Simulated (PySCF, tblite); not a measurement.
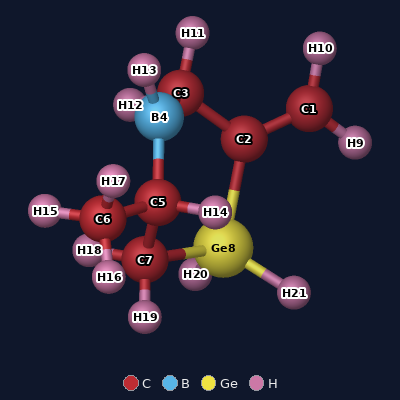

Geometry used (C₆H₁₃BGe, SMILES C=[C]1CB[C@@H](C)[CH2][GeH2]1, singlet).

GIAO shifts, PBE0/pcSseg-1 with PySCF, at a GFN2-xTB geometry (a minimum by its frequencies), against BF₃.OEt₂ for ¹¹B computed at the same level. Gas phase, fully decoupled, line heights follow the number of nuclei, widths are arbitrary (no quadrupolar broadening); values of one conformer, averaged over methyl-type rotors and exact or near symmetry; other conformers aren't averaged in.

### Which ¹¹B signals does it give?

1 signal.


```tsv
δ (ppm)	nuclei	atoms
89.5	1	B4
```

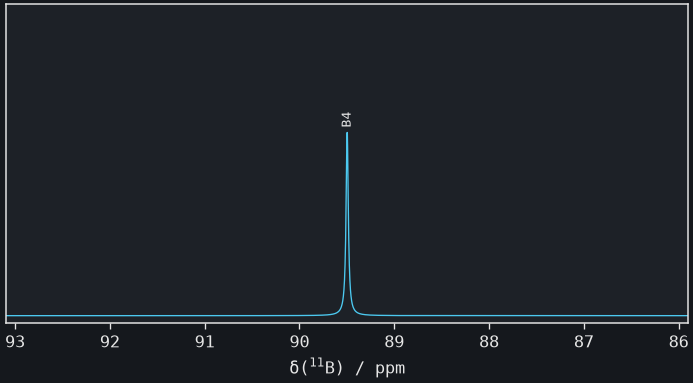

Known limits of this run: the tight-binding geometry is rougher than a DFT one and adds to the error; relativity, spin-orbit coupling included, is left out, which matters for Ge nuclei and their neighbours.

Wall-clock, with 21 atoms in the input: PBE0/pcSseg-1 NMR shielding in PySCF, 1.9 min, on one thread of Arm Neoverse N1. Time covers all that its run computed. The hosts were shared with other jobs, which can slow a run.
